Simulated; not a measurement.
# Cs2Re: one candidate structure, part 3 of 3

Aim: relax Cs2Re from this start, anti-cadmium chloride type (R-3m, No. 166), and see where it ends.

DFT PBE, scalar-relativistic, plane waves, PAW. Earlier steps stand in the parts before.

## (4) Full relaxation

Contents of input.yaml:

```yaml
crystal:
  lattice:
    - [1.6786807979, 0.9691868105, 10.1869468148]
    - [-1.6786807979, 0.9691868105, 10.1869468148]
    - [0.0, -1.9383736211, 10.1869468148]
  atoms:
    - { symbol: Cs, position: [0.758237838, 0.758237838, 0.758237838] }
    - { symbol: Cs, position: [0.241762162, 0.241762162, 0.241762162] }
    - { symbol: Re, position: [0.0, 0.0, 0.0] }
basis:
  ecutwfc: 420
kpoints:
  mp_grid: { grid: [18, 18, 18] }
hamiltonian:
  xc: pbe
scf:
  occupations: { method: gaussian, width: 0.1 }
output:
  forces: true
  stress: true
  eigenvalues: true
relax:
  adjacent_minimum: "off"
  f_tol: 0.01
  max_steps: 80
  cell: { stress_tol: 0.05 }
```

On the command line:

```
dft run input.yaml --threads 1 --pin off --max-ram 2560MiB --backend cpu --events-out ev --progress --plain --runs-dir out
```

Log:

```text
Warning: RAYON_NUM_THREADS=1 ignored (pool sized by the plan → 1); use --threads N
basis.fft_grid_basis auto: the FFT boxes are laid along the combinations [[1, 0, -1], [0, 1, -1], [0, 0, 1]] of the cell's own vectors, 3.357, 3.357 and 10.370 Å long. The dense box has 24×24×72 points. Along the cell's own vectors, as sized, it would have 72×72×72, 9.00 times as many. Of the 12 symmetry operations that the crystal satisfies within crystal.symmetry.tolerance (time reversal apart; of a slab, those that keep its plane) the dense box along the cell's own vectors carries 12, and the one as laid loses 8 of those. basis.fft_grid_basis: typed keeps the cell's own vectors: state it where this run's energies or levels are differenced outside the engine with another run's, or held beside a run that keeps those vectors.
Engine: dft, aarch64-unknown-linux-gnu
Pseudopotentials: kind: paw
Pseudopotential: Cs, paw, valence charge 9, recommended cutoff 420 eV (normal), Cs.paw
Pseudopotential: Re, paw, valence charge 15, recommended cutoff 420 eV (normal), Re.paw
Functional definition: PBE
  parameter kappa = 0.804
  parameter beta = 0.06672455060314922
  exchange = pbe_x(kappa = kappa, mu = beta*pi^2/3)
  correlation = pbe_c(beta = beta)
Crystal: 3 atoms, lattice volume = 99.442 Å³
Basis set: ecut = 420 eV, 1943 PW (Γ), FFT grids on a1−a3, a2−a3, a3, exchange–correlation on 48×48×144 points (8 copies of the dense FFT grid, shifted against one another)
Bands: 21, of which v1, the nominal top of the filled ones, is band 17 counted from 1 (16 counted from 0)
Symmetry: 12 space group operations
Space group: R-3m (ITA 166), of the structure as read, at distance tolerance 4.6e-5 Å
k-points: 580 of 5832
Non-local potential: Cs, projectors of the file, l = 0: 3, l = 1: 2, l = 2: 2, l = 3: 2
Non-local potential: Re, projectors of the file, l = 0: 3, l = 1: 2, l = 2: 2, l = 3: 1
PAW form: soft (Blöchl's): semilocal exchange-correlation on the pseudo side does not see the compensation charge
PAW one-centre angular grid: Cs, 194 points (default); XC on 64 Gauss nodes
PAW one-centre angular grid: Re, 590 points (default); XC on 64 Gauss nodes
Initial density: superposition of atomic densities (neutral atoms: chi_scale 0, normalization atom), corrected by the library's trained network
Initial wavefunctions: pseudopotential atomic-orbital guess
Functional: x = pbe(κ = 0.804, μ = 0.2195149727645171), c = pbe(β = 0.06672455060314922)
SCF iter   1: F=—  HF=-22203.939892 eV  |F-HF|=—  |Δ(HF+E_count)|=         —  Δρ=3.06e-2  dr2=7.35e0  ethr=1.77e-3  ⟨swp⟩=6.0  Hψ=58929  notcnv=0
preconditioner: auto → Kerker (q_TF=auto, 2.270 Å⁻¹)  [metal: Δε(μ)=0.002 eV  Ē_g=7.865 eV  σ=0.100 eV  W_gap=0.01  n_scr=18 (ndim 8)  ℏωp=17.1 eV  f_vac=0.000  D(μ)=3.39/eV (n_scr^D=32)]
SCF iter   2: F=—  HF=-22203.655220 eV  |F-HF|=—  |Δ(HF+E_count)|=   2.85e-1  Δρ=1.14e-2  dr2=1.01e0  ethr=1.77e-3  ⟨swp⟩=1.9  Hψ=17817  notcnv=0
SCF iter   3: F=—  HF=-22203.608600 eV  |F-HF|=—  |Δ(HF+E_count)|=   4.66e-2  Δρ=2.63e-3  dr2=1.43e-2  ethr=1.77e-3  ⟨swp⟩=1.3  Hψ=12496  notcnv=0
SCF iter   4: F=—  HF=-22203.608961 eV  |F-HF|=—  |Δ(HF+E_count)|=   3.61e-4  Δρ=8.96e-4  dr2=5.33e-3  ethr=4.34e-5  ⟨swp⟩=2.7  Hψ=20006  notcnv=0
SCF iter   5: F=—  HF=-22203.608974 eV  |F-HF|=—  |Δ(HF+E_count)|=   1.31e-5  Δρ=5.30e-4  dr2=2.45e-3  ethr=1.62e-5  ⟨swp⟩=1.0  Hψ=12220  notcnv=0
SCF iter   6: F=—  HF=-22203.608944 eV  |F-HF|=—  |Δ(HF+E_count)|=   2.98e-5  Δρ=1.82e-4  dr2=4.59e-4  ethr=7.44e-6  ⟨swp⟩=1.0  Hψ=12207  notcnv=0
SCF iter   7: F=—  HF=-22203.608917 eV  |F-HF|=—  |Δ(HF+E_count)|=   2.73e-5  Δρ=3.94e-5  dr2=9.70e-6  ethr=1.39e-6  ⟨swp⟩=1.1  Hψ=12263  notcnv=0
SCF iter   8: F=—  HF=-22203.608933 eV  |F-HF|=—  |Δ(HF+E_count)|=   1.54e-5  Δρ=1.20e-5  dr2=7.43e-7  ethr=2.94e-8  ⟨swp⟩=2.0  Hψ=16996  notcnv=0
SCF iter   9: F=-22203.608933 eV  HF=-22203.608933 eV  |F-HF|=1.00e-8  |Δ(HF+E_count)|=   6.88e-8  Δρ=3.10e-6  dr2=1.77e-8  ethr=3.03e-10  ⟨swp⟩=5.2  Hψ=50606  notcnv=0
SCF 1 converged in 9 iterations: F = -22203.608933 eV  dr2 = 1.77e-8
relax step   1: F+E_penalty+E_count = -22203.60893260 eV  Δ(F+E_penalty+E_count) = +0.000e0 eV  max|allowed force component| = 1.687e-2 eV/Å  Δτ_max = 0.0000 Å  P = +0.203 GPa  Ω = 99.442 Å³  (9 SCF iters, dr2 threshold 1.00e-7 eV, accepted)
Crystal: 3 atoms, lattice volume = 100.704 Å³
Basis set: ecut = 420 eV, 1991 PW (Γ), FFT grids on a1−a3, a2−a3, a3, exchange–correlation on 48×48×144 points (8 copies of the dense FFT grid, shifted against one another)
Initial density: handed on by an earlier stage of this run
Initial wavefunctions: those handed on with the density
iter 1 solved again at ethr=8.07e-4 eV; its pass at ethr=3.10e-3 eV (dr2=2.66e-1 eV) is discarded
SCF iter   1: F=—  HF=-22203.625321 eV  |F-HF|=—  |Δ(HF+E_count)|=         —  Δρ=5.24e-3  dr2=2.46e-1  ethr=8.07e-4  ⟨swp⟩=1.0  Hψ=67170  notcnv=0
preconditioner: auto → Kerker (q_TF=auto, 2.265 Å⁻¹)  [metal: Δε(μ)=0.002 eV  Ē_g=7.798 eV  σ=0.100 eV  W_gap=0.01  n_scr=18 (ndim 8)  ℏωp=17.0 eV  f_vac=0.000  D(μ)=2.91/eV (n_scr^D=18)]
SCF iter   2: F=—  HF=-22203.614979 eV  |F-HF|=—  |Δ(HF+E_count)|=   1.03e-2  Δρ=2.36e-3  dr2=7.52e-2  ethr=7.45e-4  ⟨swp⟩=1.0  Hψ=12180  notcnv=0
SCF iter   3: F=—  HF=-22203.610429 eV  |F-HF|=—  |Δ(HF+E_count)|=   4.55e-3  Δρ=3.96e-4  dr2=2.20e-3  ethr=2.28e-4  ⟨swp⟩=1.0  Hψ=12202  notcnv=0
SCF iter   4: F=—  HF=-22203.610172 eV  |F-HF|=—  |Δ(HF+E_count)|=   2.57e-4  Δρ=1.41e-4  dr2=1.18e-4  ethr=6.66e-6  ⟨swp⟩=1.3  Hψ=12387  notcnv=0
SCF iter   5: F=—  HF=-22203.610172 eV  |F-HF|=—  |Δ(HF+E_count)|=   3.66e-7  Δρ=4.51e-5  dr2=6.14e-6  ethr=3.57e-7  ⟨swp⟩=2.3  Hψ=16873  notcnv=0
SCF iter   6: F=—  HF=-22203.610172 eV  |F-HF|=—  |Δ(HF+E_count)|=   2.86e-7  Δρ=1.61e-5  dr2=1.00e-6  ethr=1.86e-8  ⟨swp⟩=2.4  Hψ=17626  notcnv=0
SCF iter   7: F=—  HF=-22203.610172 eV  |F-HF|=—  |Δ(HF+E_count)|=   7.36e-9  Δρ=6.41e-6  dr2=1.48e-7  ethr=3.04e-9  ⟨swp⟩=2.5  Hψ=18469  notcnv=0
SCF iter   8: F=-22203.610172 eV  HF=-22203.610172 eV  |F-HF|=1.93e-9  |Δ(HF+E_count)|=   9.43e-9  Δρ=1.26e-6  dr2=4.79e-9  ethr=4.32e-10  ⟨swp⟩=4.7  Hψ=43852  notcnv=0
SCF 2 converged in 8 iterations: F = -22203.610172 eV  dr2 = 4.79e-9
relax step   2: F+E_penalty+E_count = -22203.61017176 eV  Δ(F+E_penalty+E_count) = -1.239e-3 eV  max|allowed force component| = 1.826e-2 eV/Å  Δτ_max = 0.0318 Å  P = +0.151 GPa  Ω = 100.704 Å³  energy of the carried Pulay correction = -1.533e-4 eV  (8 SCF iters, dr2 threshold 1.43e-7 eV, accepted)
Crystal: 3 atoms, lattice volume = 101.326 Å³
Basis set: ecut = 420 eV, 2009 PW (Γ), FFT grids on a1−a3, a2−a3, a3, exchange–correlation on 48×48×144 points (8 copies of the dense FFT grid, shifted against one another)
iter 1 solved again at ethr=5.65e-5 eV; its pass at ethr=3.10e-3 eV (dr2=1.86e-2 eV) is discarded
SCF iter   1: F=—  HF=-22203.611463 eV  |F-HF|=—  |Δ(HF+E_count)|=         —  Δρ=1.42e-3  dr2=1.87e-2  ethr=5.65e-5  ⟨swp⟩=1.0  Hψ=57268  notcnv=0
preconditioner: auto → Kerker (q_TF=auto, 2.263 Å⁻¹)  [metal: Δε(μ)=0.006 eV  Ē_g=7.786 eV  σ=0.100 eV  W_gap=0.04  n_scr=18 (ndim 8)  ℏωp=16.9 eV  f_vac=0.000  D(μ)=2.91/eV (n_scr^D=18)]
SCF iter   2: F=—  HF=-22203.610721 eV  |F-HF|=—  |Δ(HF+E_count)|=   7.42e-4  Δρ=6.19e-4  dr2=5.02e-3  ethr=5.65e-5  ⟨swp⟩=1.0  Hψ=12180  notcnv=0
SCF iter   3: F=—  HF=-22203.610443 eV  |F-HF|=—  |Δ(HF+E_count)|=   2.79e-4  Δρ=1.14e-4  dr2=1.17e-4  ethr=1.52e-5  ⟨swp⟩=1.0  Hψ=12201  notcnv=0
SCF iter   4: F=—  HF=-22203.610443 eV  |F-HF|=—  |Δ(HF+E_count)|=   6.52e-8  Δρ=3.40e-5  dr2=7.79e-6  ethr=3.55e-7  ⟨swp⟩=2.2  Hψ=15517  notcnv=0
SCF iter   5: F=—  HF=-22203.610442 eV  |F-HF|=—  |Δ(HF+E_count)|=   8.26e-7  Δρ=1.13e-5  dr2=4.27e-7  ethr=2.36e-8  ⟨swp⟩=2.1  Hψ=16034  notcnv=0
SCF iter   6: F=-22203.610442 eV  HF=-22203.610442 eV  |F-HF|=1.69e-8  |Δ(HF+E_count)|=   4.71e-8  Δρ=3.65e-6  dr2=5.60e-8  ethr=5.17e-10  ⟨swp⟩=5.1  Hψ=51813  notcnv=0
SCF 3 converged in 6 iterations: F = -22203.610442 eV  dr2 = 5.60e-8
relax step   3: F+E_penalty+E_count = -22203.61044168 eV  Δ(F+E_penalty+E_count) = -2.699e-4 eV  max|allowed force component| = 5.772e-3 eV/Å  Δτ_max = 0.0071 Å  P = +0.026 GPa  Ω = 101.326 Å³  energy of the carried Pulay correction = -2.282e-4 eV  (6 SCF iters, dr2 threshold 1.71e-7 eV, accepted)
Crystal: 3 atoms, lattice volume = 101.612 Å³
iter 1 solved again at ethr=1.28e-5 eV; its pass at ethr=3.10e-3 eV (dr2=4.23e-3 eV) is discarded
SCF iter   1: F=—  HF=-22203.610695 eV  |F-HF|=—  |Δ(HF+E_count)|=         —  Δρ=6.62e-4  dr2=4.27e-3  ethr=1.28e-5  ⟨swp⟩=2.0  Hψ=59536  notcnv=0
preconditioner: auto → Kerker (q_TF=auto, 2.262 Å⁻¹)  [metal: Δε(μ)=0.005 eV  Ē_g=7.786 eV  σ=0.100 eV  W_gap=0.03  n_scr=18 (ndim 8)  ℏωp=16.9 eV  f_vac=0.000  D(μ)=2.95/eV (n_scr^D=18)]
SCF iter   2: F=—  HF=-22203.610542 eV  |F-HF|=—  |Δ(HF+E_count)|=   1.53e-4  Δρ=2.91e-4  dr2=1.17e-3  ethr=1.28e-5  ⟨swp⟩=1.0  Hψ=12180  notcnv=0
SCF iter   3: F=—  HF=-22203.610472 eV  |F-HF|=—  |Δ(HF+E_count)|=   6.99e-5  Δρ=5.87e-5  dr2=4.11e-5  ethr=3.53e-6  ⟨swp⟩=1.0  Hψ=12203  notcnv=0
SCF iter   4: F=—  HF=-22203.610479 eV  |F-HF|=—  |Δ(HF+E_count)|=   7.31e-6  Δρ=2.09e-5  dr2=2.80e-6  ethr=1.25e-7  ⟨swp⟩=1.6  Hψ=12725  notcnv=0
SCF iter   5: F=—  HF=-22203.610480 eV  |F-HF|=—  |Δ(HF+E_count)|=   8.91e-7  Δρ=7.45e-6  dr2=1.78e-7  ethr=8.49e-9  ⟨swp⟩=2.1  Hψ=16817  notcnv=0
SCF iter   6: F=—  HF=-22203.610480 eV  |F-HF|=—  |Δ(HF+E_count)|=  3.49e-10  Δρ=2.80e-6  dr2=3.02e-8  ethr=7.52e-11  ⟨swp⟩=4.8  Hψ=46823  notcnv=0
SCF iter   7: F=-22203.610480 eV  HF=-22203.610480 eV  |F-HF|=1.64e-9  |Δ(HF+E_count)|=   5.00e-9  Δρ=9.88e-7  dr2=3.71e-9  ethr=7.52e-11  ⟨swp⟩=4.2  Hψ=41836  notcnv=0
SCF 4 converged in 7 iterations: F = -22203.610480 eV  dr2 = 3.71e-9
relax step   4: F+E_penalty+E_count = -22203.61048036 eV  Δ(F+E_penalty+E_count) = -3.868e-5 eV  max|allowed force component| = 4.805e-4 eV/Å  Δτ_max = 0.0053 Å  P = -0.008 GPa  Ω = 101.612 Å³  energy of the carried Pulay correction = -2.625e-4 eV  (7 SCF iters, dr2 threshold 2.48e-8 eV, accepted)
Initial wavefunctions: pseudopotential atomic-orbital guess (no wavefunctions were taken with the density)
iter 1 solved again at ethr=1.43e-5 eV; its pass at ethr=3.10e-3 eV (dr2=4.72e-3 eV) is discarded
SCF iter   1: F=—  HF=-22203.610727 eV  |F-HF|=—  |Δ(HF+E_count)|=         —  Δρ=3.91e-5  dr2=2.41e-7  ethr=1.43e-5  ⟨swp⟩=2.4  Hψ=81587  notcnv=0
eigensolver tolerance schedule: the retry pair's looser diagonalisation over-reported the residual by 19554.02 of it (diagonalisation noise at an unbounded share of the residual, at the tolerance the schedule requests for it); recorded, not acted on — ethr = c·dr2/N_el stays at c = 1.0e-1
preconditioner: auto → Kerker (q_TF=auto, 2.262 Å⁻¹)  [metal: Δε(μ)=0.002 eV  Ē_g=7.783 eV  σ=0.100 eV  W_gap=0.01  n_scr=18 (ndim 8)  ℏωp=16.9 eV  f_vac=0.000  D(μ)=2.97/eV (n_scr^D=18)]
SCF iter   2: F=—  HF=-22203.610736 eV  |F-HF|=—  |Δ(HF+E_count)|=   9.10e-6  Δρ=1.86e-5  dr2=4.56e-8  ethr=7.32e-10  ⟨swp⟩=3.2  Hψ=28639  notcnv=0
SCF iter   3: F=—  HF=-22203.610736 eV  |F-HF|=—  |Δ(HF+E_count)|=   7.18e-7  Δρ=8.63e-6  dr2=9.98e-9  ethr=1.38e-10  ⟨swp⟩=2.1  Hψ=13608  notcnv=0
SCF iter   4: F=—  HF=-22203.610737 eV  |F-HF|=—  |Δ(HF+E_count)|=   1.92e-7  Δρ=5.59e-7  dr2=2.34e-10  ethr=3.02e-11  ⟨swp⟩=2.0  Hψ=21448  notcnv=0
SCF iter   5: F=—  HF=-22203.610737 eV  |F-HF|=—  |Δ(HF+E_count)|=  1.27e-10  Δρ=2.22e-7  dr2=1.31e-10  ethr=1.00e-12  ⟨swp⟩=1.1  Hψ=12263  notcnv=0
SCF iter   6: F=—  HF=-22203.610737 eV  |F-HF|=—  |Δ(HF+E_count)|=  3.64e-12  Δρ=7.32e-8  dr2=4.57e-11  ethr=1.00e-12  ⟨swp⟩=1.0  Hψ=12180  notcnv=0
SCF iter   7: F=-22203.610737 eV  HF=-22203.610737 eV  |F-HF|=3.64e-12  |Δ(HF+E_count)|=  7.28e-12  Δρ=7.43e-8  dr2=3.33e-12  ethr=1.00e-12  ⟨swp⟩=5.0  Hψ=50322  notcnv=0
SCF 5 converged in 7 iterations: F = -22203.610737 eV  dr2 = 3.33e-12
relax step   5: F+E_penalty+E_count = -22203.61073658 eV  Δ(F+E_penalty+E_count) = -2.562e-4 eV  max|allowed force component| = 5.042e-4 eV/Å  Δτ_max = 0.0000 Å  P = -0.008 GPa  Ω = 101.612 Å³  stress off target by 1.84e-2 GPa  SCF on the basis re-selected at this cell (its energy is not comparable with the rows above)  (7 SCF iters)
basis re-selected at this cell: Δ(F+E_penalty+E_count) = -2.562e-4 eV, ΔP = -0.000 GPa vs the last step (what re-selecting the basis moved, of the pressure what is left beyond the Pulay correction that the steps carried, after the strain that the cell walked since its last selection, with what the two solves' SCF thresholds leave and, on support functions, any second-order correction that the steps lacked; it is no measure of the basis error at this ecutwfc). This SCF's stress stands 1.84e-2 GPa from its target on what of the cell is left free (relax.cell.stress_tol is 5.00e-2 GPa) and its largest allowed force component is 5.04e-4 eV/Å (relax.f_tol is 1.00e-2 eV/Å): within both
SCF converged after 7 iterations
Free energy (F): -22203.610737 eV
Harris-Foulkes:  -22203.610737 eV  (|F-HF|=3.64e-12)
Internal energy: -22203.595886 eV  (E = F + TS)
E sigma→0 (E₀):  -22203.603311 eV
Entropy (-TS):   -0.014850 eV (-4.950 meV/atom)
Fermi energy:    10.492118 eV
--- Per-component energies (eV) ---
  E_band       = -291.709817
  E_kinetic    = 821.462843
  E_local      = -3024.126082  (includes V_loc(G=0)·N_el)
  E_nonlocal   = 115.388551
  E_hartree    = 1267.307998
  E_xc         = -749.411689
  E_vxc        = -553.460589  (∫ρ·V_xc dr)
  E_paw        = -18793.554508  (= ΣΔE_a)
  E_vpaw       = -185.590388  (= ΣTr[D̂ρ^β])
  E_aug_tail   = -0.000078  (compensation charges beyond the density's cutoff)
  E_ewald      = -1840.662921
  E_smearing   = -0.014850  (= −TS)
  E_closure    = -0.000000  (closes the sum)
  Σ components = -22203.610737   (vs F -22203.610737, Δ=0.00e0)
--- Forces (eV/Å), atoms counted from 1 ---
  atom   1  Cs     0.00000000    -0.00000000     0.00050420
  atom   2  Cs     0.00000000     0.00000000    -0.00050420
  atom   3  Re     0.00000000     0.00000000     0.00000000
  max |Σ_I F_I| component: 2.89e-19 eV/Å
--- Stress (GPa, compression-positive) ---
       -0.018397       0.000000       0.000000
        0.000000      -0.018397      -0.000000
        0.000000      -0.000000       0.012139
  P = ⅓ Tr σ = -0.0082 GPa (-0.082 kbar)
--- Band table (eV; the first three rows and the last of 580) ---
  k-point 0: bands = ["-69.1117", "-30.9267", "-30.9267", "-30.8388", "-13.6830", "-13.6681", "-0.6812", "-0.3088", "2.1210", "2.1210", "2.1311", "2.1311", "6.0560", "9.1946", "10.0555", "10.0555", "11.0186", "11.0503", "11.0503", "11.4590", "12.2804"]
  k-point 1: bands = ["-69.1116", "-30.9297", "-30.9274", "-30.8384", "-13.6577", "-13.6430", "-0.6497", "-0.2844", "1.9388", "1.9451", "2.0825", "2.0927", "6.1308", "9.2559", "10.0098", "10.1049", "10.8768", "11.0112", "11.0412", "11.7101", "12.4433"]
  k-point 2: bands = ["-69.1113", "-30.9384", "-30.9297", "-30.8373", "-13.5836", "-13.5697", "-0.5572", "-0.2129", "1.4456", "1.4510", "1.9740", "1.9848", "6.3468", "9.4000", "9.8881", "10.2504", "10.5671", "10.9792", "11.0127", "12.1799", "12.8298"]
  k-point 579: bands = ["-69.1117", "-30.9267", "-30.9267", "-30.8388", "-13.6760", "-13.6751", "-0.5121", "-0.4956", "2.1240", "2.1240", "2.1282", "2.1282", "6.2014", "9.4865", "9.6718", "10.0557", "10.0557", "11.0500", "11.0500", "12.0055", "12.2344"]
--- Relaxed structure (4 steps of the walk, 4 accepted, 1 SCFs on fresh bases) ---
  F+E_penalty+E_count = -22203.61073658 eV   max|allowed force component| = 5.042e-4 eV/Å   (the final SCF, on the basis selected at the relaxed cell)
  cell:  # Å, volume = 101.6117 Å³
    - [1.6847442482485926, 0.9726875452250887, 10.3343964990713]
    - [-1.6847442482485926, 0.9726875452250887, 10.3343964990713]
    - [6.603567404422514e-34, -1.945375090500904, 10.334396499066525]
  atoms:
    - { symbol: Cs, position: [0.7567908815289179, 0.7567908815289179, 0.7567908815289179] }
    - { symbol: Cs, position: [0.24320911847108212, 0.24320911847108212, 0.24320911847108212] }
    - { symbol: Re, position: [-9.460491764222149e-21, -9.460491764222197e-21, -9.460491763978125e-21] }
```

It took 5.9 min on 1 thread of Arm Neoverse V1, shared host; peak memory 1.1 GiB.

Relaxation path:

| step | E - E(step 1) (eV/cell) | largest force component (eV/Å) | pressure (GPa) | volume (Å³) |
| --- | --- | --- | --- | --- |
| 1 | 0.0000 | 0.0169 | 0.20 | 99.44 |
| 2 | -0.0012 | 0.0183 | 0.15 | 100.70 |
| 3 | -0.0015 | 0.0058 | 0.03 | 101.33 |
| 4 | -0.0015 | 0.0005 | -0.01 | 101.61 |
| 5 | -0.0018 | 0.0005 | -0.01 | 101.61 |

Step 1 is the start. Step 5 repeats the geometry before it on a plane-wave basis chosen anew for that cell, so its energy need not be comparable with the rows above.

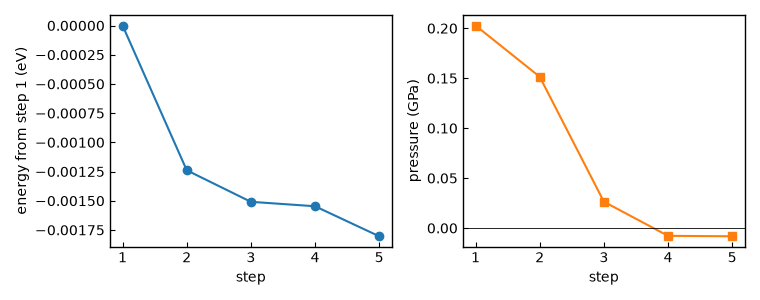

Energy and pressure along the relaxation.

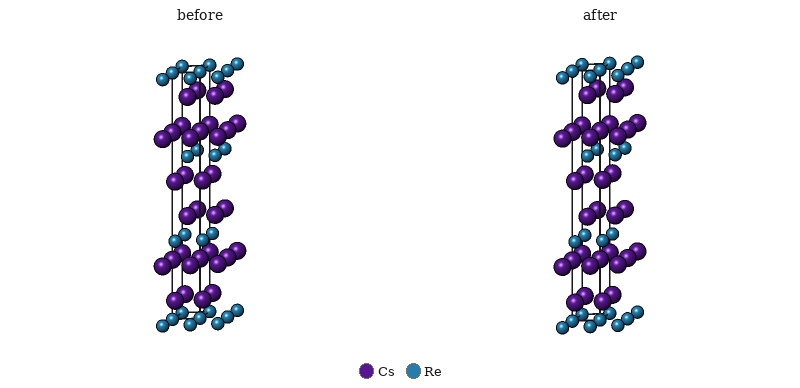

Before and after, at one scale.

Lengths and angles in the start's conventional setting:

|  | before | after | change |
| --- | --- | --- | --- |
| a (Å) | 3.357 | 3.369 | +0.4 % |
| b (Å) | 3.357 | 3.369 | +0.4 % |
| c (Å) | 30.561 | 31.003 | +1.4 % |
| volume (Å³/atom) | 33.15 | 33.87 | +2.2 % |
| shortest distance (Å) | 3.357 | 3.369 | +0.4 % |
| space group (0.01 Å) | R-3m | R-3m | same |

The run keeps the 12 symmetry operations of the start, so it could not have lowered the symmetry.

## (5) Variant: xc_grid 3, scf.algorithm density_mixing

Contents of input.yaml:

```yaml
crystal:
  lattice:
    - [1.6847442482, 0.9726875452, 10.3343964991]
    - [-1.6847442482, 0.9726875452, 10.3343964991]
    - [0.0, -1.9453750905, 10.3343964991]
  atoms:
    - { symbol: Cs, position: [0.7567908815, 0.7567908815, 0.7567908815] }
    - { symbol: Cs, position: [0.2432091185, 0.2432091185, 0.2432091185] }
    - { symbol: Re, position: [0.0, 0.0, 0.0] }
basis:
  ecutwfc: 420
  xc_grid: 3
kpoints:
  mp_grid: { grid: [18, 18, 18] }
hamiltonian:
  xc: pbe
scf:
  occupations: { method: gaussian, width: 0.1 }
  algorithm: density_mixing
output:
  forces: true
  eigenvalues: true
  stress: true
```

On the command line:

```
dft run input.yaml --threads 1 --pin off --max-ram 2560MiB --backend cpu --events-out ev --progress --plain --runs-dir out
```

Log (excerpt; [...] marks lines left out):

```text
Warning: RAYON_NUM_THREADS=1 ignored (pool sized by the plan → 1); use --threads N
[...]
[... 4 set-up lines as earlier in the session ...]
[...]
Crystal: 3 atoms, lattice volume = 101.612 Å³
[...]
Fermi energy:    10.492114 eV
[...]
--- Forces (eV/Å), atoms counted from 1 ---
  atom   1  Cs    -0.00000000    -0.00000000     0.00050961
  atom   2  Cs     0.00000000     0.00000000    -0.00050961
  atom   3  Re    -0.00000000     0.00000000     0.00000000
[...]
--- Stress (GPa, compression-positive) ---
       -0.018571       0.000000      -0.000000
        0.000000      -0.018571      -0.000000
       -0.000000      -0.000000       0.012446
  P = ⅓ Tr σ = -0.0082 GPa (-0.082 kbar)
--- Band table (eV; the first three rows and the last of 580) ---
[... band rows left out ...]
[...]
```

Wall time 82 s (1 thread of Arm Neoverse V1, shared host); peak memory 1.1 GiB.

```
    run     ending  energy change  pressure (GPa)  gap (eV)  force (eV/Å)  cycles     time
 step 4  converged              0             0.0      0.00          0.00       -  5.9 min
variant  converged   0.0 meV/atom             0.0      0.00          0.00       9     82 s
```

Changing the numerical grids and solver leaves the energy as it was (0.0 meV/atom).

## (6) Results

This closing draws on all 3 parts. Changes of volume or cell count from the first structure of part 1.

Formation energies count from the elements, computed with the same settings in runs not shown here.

```
                          quantity                                                                        value
               cell (conventional)  a = 3.369 Å, b = 3.369 Å, c = 31.003 Å, α = 90.00°, β = 90.00°, γ = 120.00°
                       space group                                                               R-3m (No. 166)
                            volume                                                                33.87 Å³/atom
                   gap on the mesh                                                                 none (metal)
formation energy from the elements                                                               +2.000 eV/atom
```

What this shows: The space group stayed R-3m, and from the first guess the volume went from 36.30 to 33.87 Å³/atom. The formation energy of +2.00 eV/atom is positive, so the elements lie lower than this structure; another structure of the compound can lie lower. The runs treat Re without spin-orbit coupling.
